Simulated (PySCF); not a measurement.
## Geometry relaxation, with input and output: BH$_{2}$F

- system: BH$_{2}$F
- method: RKS PBE0-D4/def2-TZVP, density fitting (PySCF 2.14.0)

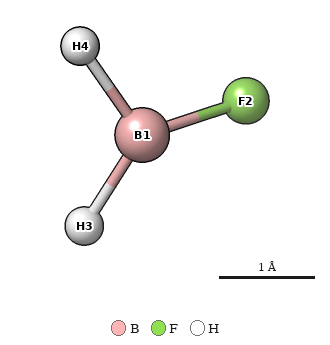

The input geometry (ball-and-stick view, seen at a tilt; atoms are numbered from 1 in the order of the input). Bond lengths as drawn: B–F 1.38 Å and B–H 1.20 to 1.22 Å.

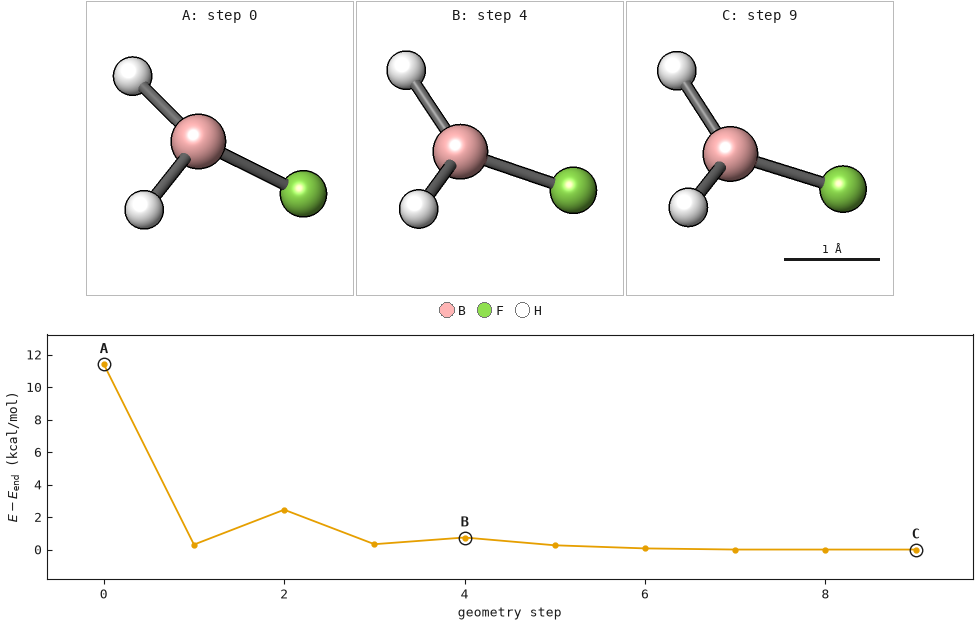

Frames of the relaxation (ball-and-stick view, seen at a tilt) above the curves, on which the letters mark them (the first geometry is step 0 here and step 1 in the log).

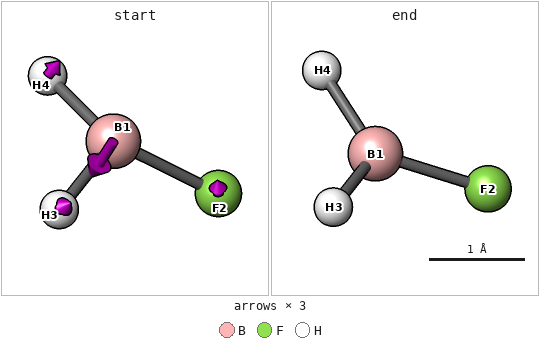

Before (left) and after (right) the relaxation, at one scale (ball-and-stick view, seen at a tilt). The pink arrows give the displacements, magnified 3 times. The energy falls by 11.4 kcal/mol in 9 geometry steps. Largest force component: 2.9 eV/Å at the start, 0.0012 eV/Å at the end. B1 moves most after the best rigid fit: 0.20 Å. By element the largest moves are B 0.20 Å, H 0.08 Å, F 0.07 Å. Among the contacts that change: B1–F2 1.375 → 1.317 Å, B1–H4 1.220 → 1.197 Å, B1–H3 1.205 → 1.197 Å. Among the angles that change: H3–B1–H4 117.2° → 124.4°, F2–B1–H3 115.3° → 117.8°. (Atoms are counted from 1 in the order of the input.)

The input and output of the run follow.

The input
```python
import json, numpy as np
from pyscf import gto, scf, dft, mp, cc
EV, BOHR = 27.211386245988, 0.529177210903
mol = gto.M(atom="""
B -1.442523 0.191757 -0.002560
F -1.837605 -0.890664 -0.752981
H -2.160652 0.463278 0.926093
H -0.989914 1.122742 -0.648672
""", basis="def2-tzvp", charge=0, spin=0, max_memory=8670, verbose=0)
def mean_field(mol, dm=None):
    mf = dft.RKS(mol, xc="pbe0").density_fit()
    mf.conv_tol = 1e-9; mf.grids.level = 4
    mf.kernel(dm0=dm)
    if not mf.converged: mf = mf.newton().run(mf.mo_coeff, mf.mo_occ)
    assert mf.converged
    return mf
def d4(mol):
    from pyscf.dispersion.dftd4 import DFTD4Dispersion
    real = gto.M(atom=[(mol.atom_pure_symbol(i), mol.atom_coord(i)) for i in range(4)], unit='B', charge=mol.charge, spin=None, basis='def2-svp', verbose=0)
    r = DFTD4Dispersion(real, xc="pbe0", atm=True).get_dispersion(grad=True); return r["energy"], r["gradient"]
def energy_and_gradient(mol, dm=None):
    mf = mean_field(mol, dm); e, g = d4(mol)
    return mf, (mf.e_tot + e) * EV, (mf.nuc_grad_method().kernel()[:4] + g) * EV / BOHR
out = {}
# rational-function steps on a BFGS-updated Hessian; the first Hessian (eV/A^2) comes from GFN2-xTB
H = np.load("h0.npy"); x = mol.atom_coords(unit="A").ravel(); dm = old = None; trust = 0.2; steps = []
for it in range(90):
    mol.set_geom_(x.reshape(-1, 3), unit="A"); mf, e, g = energy_and_gradient(mol, dm); g = g.ravel(); dm = mf.make_rdm1()
    print(f"relax step {it + 1}: E = {e:.6f} eV, largest force component {abs(g).max():.4f} eV/A", flush=True); steps.append([e, x.reshape(-1, 3).tolist(), (-g).reshape(-1, 3).tolist()])
    if abs(g).max() < 0.008: out['converged'] = True; break
    if old is not None:
        s, z = x - old[0], g - old[1]
        if s @ z > 1e-8: H = H + np.outer(z, z) / (s @ z) - np.outer(H @ s, H @ s) / (s @ H @ s)
        trust = max(0.03, trust / 2) if e > old[2] + 1e-4 else min(0.35, trust * 1.3)
    w, V = np.linalg.eigh(H); w = np.maximum(abs(w), 0.08); f = V.T @ g; M = np.diag(np.append(w, 0.0)); M[-1, :-1] = M[:-1, -1] = f
    dx = V @ (-f / (w - np.linalg.eigvalsh(M)[0])); big = np.linalg.norm(dx.reshape(-1, 3), axis=1).max(); dx *= min(1, trust / big)
    old = (x, g, e); x = x + dx
out.update(energy=e, forces=steps[-1][2], positions=steps[-1][1], steps=steps)
out['s2'] = mf.spin_square()[0]; out['nelec'] = mol.nelec
print(f"Total energy {out['energy']:.6f} eV, <S^2> {out['s2']:.4f}")
json.dump(out, open("out.json", "w"), default=float)
```

Command:
```bash
OMP_NUM_THREADS=4 python run.py
```

The program's output
```
relax step 1: E = -3423.820583 eV, largest force component 2.9171 eV/A
relax step 2: E = -3424.302300 eV, largest force component 0.8457 eV/A
relax step 3: E = -3424.209239 eV, largest force component 2.5330 eV/A
relax step 4: E = -3424.301253 eV, largest force component 0.9733 eV/A
relax step 5: E = -3424.283408 eV, largest force component 1.1857 eV/A
relax step 6: E = -3424.304182 eV, largest force component 0.8350 eV/A
relax step 7: E = -3424.312513 eV, largest force component 0.3877 eV/A
relax step 8: E = -3424.315558 eV, largest force component 0.0224 eV/A
relax step 9: E = -3424.315574 eV, largest force component 0.0143 eV/A
relax step 10: E = -3424.315583 eV, largest force component 0.0012 eV/A
Total energy -3424.315583 eV, <S^2> 0.0000
```

Trajectory as extended XYZ (Å, eV, eV/Å), 10 frames, from step=1 to step=10
```
4
Properties=species:S:1:pos:R:3:forces:R:3 step=1 energy=-3423.82058
B    -1.4425    0.1918   -0.0026   -2.9171   0.1419  -2.5329
F    -1.8376   -0.8907   -0.7530    1.2644   1.1625   1.4616
H    -2.1607    0.4633    0.9261    0.7850  -0.5987   0.5876
H    -0.9899    1.1227   -0.6487    0.8670  -0.7062   0.4836
4
Properties=species:S:1:pos:R:3:forces:R:3 step=2 energy=-3424.30230
B    -1.6029    0.2540   -0.1046    0.0997   0.8457   0.5600
F    -1.7833   -0.8853   -0.7110   -0.0740  -0.4599  -0.2552
H    -2.1280    0.4202    0.9846    0.1911  -0.0961  -0.4411
H    -0.9169    1.0979   -0.6472   -0.2161  -0.2900   0.1358
4
Properties=species:S:1:pos:R:3:forces:R:3 step=3 energy=-3424.20924
B    -1.6154    0.3010   -0.0887    0.2123  -2.5330  -1.0575
F    -1.5747   -0.9926   -0.5989   -0.1213   2.3704   0.9632
H    -2.2421    0.4626    0.9071   -0.0792   0.0514   0.0860
H    -0.9977    1.1152   -0.6987   -0.0124   0.1117   0.0080
4
Properties=species:S:1:pos:R:3:forces:R:3 step=4 energy=-3424.30125
B    -1.6044    0.2794   -0.0875    0.0497  -0.9733  -0.7018
F    -1.6786   -0.9339   -0.6506    0.0285   0.7773   0.4159
H    -2.1975    0.4496    0.9222   -0.1267   0.0687   0.2630
H    -0.9490    1.0910   -0.6640    0.0492   0.1269   0.0227
4
Properties=species:S:1:pos:R:3:forces:R:3 step=5 energy=-3424.28341
B    -1.5843    0.2754   -0.1207   -0.8068  -0.6491   1.1857
F    -1.6930   -0.9269   -0.6589    0.1735   0.3017  -0.1352
H    -2.0726    0.3781    1.0108    0.3847   0.0948  -0.7186
H    -1.0719    1.1548   -0.7114    0.2487   0.2516  -0.3325
4
Properties=species:S:1:pos:R:3:forces:R:3 step=6 energy=-3424.30418
B    -1.5951    0.2603   -0.1142   -0.3291   0.3040   0.8350
F    -1.6970   -0.9210   -0.6680    0.0453  -0.2256  -0.2348
H    -2.1278    0.4088    0.9777    0.2436  -0.0375  -0.4896
H    -0.9989    1.1308   -0.6762    0.0404  -0.0416  -0.1113
4
Properties=species:S:1:pos:R:3:forces:R:3 step=7 energy=-3424.31251
B    -1.6025    0.2702   -0.0936    0.0906  -0.3481  -0.3877
F    -1.6921   -0.9265   -0.6518    0.0016   0.2113   0.1340
H    -2.1820    0.4478    0.9256   -0.1155   0.0591   0.2314
H    -0.9438    1.0865   -0.6658    0.0237   0.0770   0.0217
4
Properties=species:S:1:pos:R:3:forces:R:3 step=8 energy=-3424.31556
B    -1.6008    0.2625   -0.1011    0.0224   0.0074  -0.0212
F    -1.6936   -0.9258   -0.6612   -0.0050   0.0061   0.0090
H    -2.1753    0.4399    0.9346   -0.0002  -0.0018  -0.0044
H    -0.9451    1.0938   -0.6629   -0.0168  -0.0123   0.0161
4
Properties=species:S:1:pos:R:3:forces:R:3 step=9 energy=-3424.31557
B    -1.5987    0.2604   -0.1033   -0.0143  -0.0030   0.0121
F    -1.6912   -0.9274   -0.6638    0.0022  -0.0064  -0.0043
H    -2.1716    0.4350    0.9337    0.0010  -0.0010   0.0011
H    -0.9488    1.0942   -0.6640    0.0114   0.0098  -0.0094
4
Properties=species:S:1:pos:R:3:forces:R:3 step=10 energy=-3424.31558
B    -1.5984    0.2591   -0.1043   -0.0012  -0.0001   0.0009
F    -1.6902   -0.9284   -0.6655    0.0005  -0.0006  -0.0005
H    -2.1722    0.4334    0.9322    0.0002  -0.0005  -0.0002
H    -0.9467    1.0931   -0.6643    0.0008   0.0005  -0.0008
```

Summary

| quantity | value |
| --- | --- |
| outcome | converged |
| total energy | −3424.3156 eV |
| largest force (length of the vector) at the end | 0.002 eV/Å |
| hardware | 4 threads of Arm Neoverse V1, 23 GiB of memory available, shared host |
| wall time | 13 s (CPU time 41 s) |
| peak memory | 0.73 GiB |
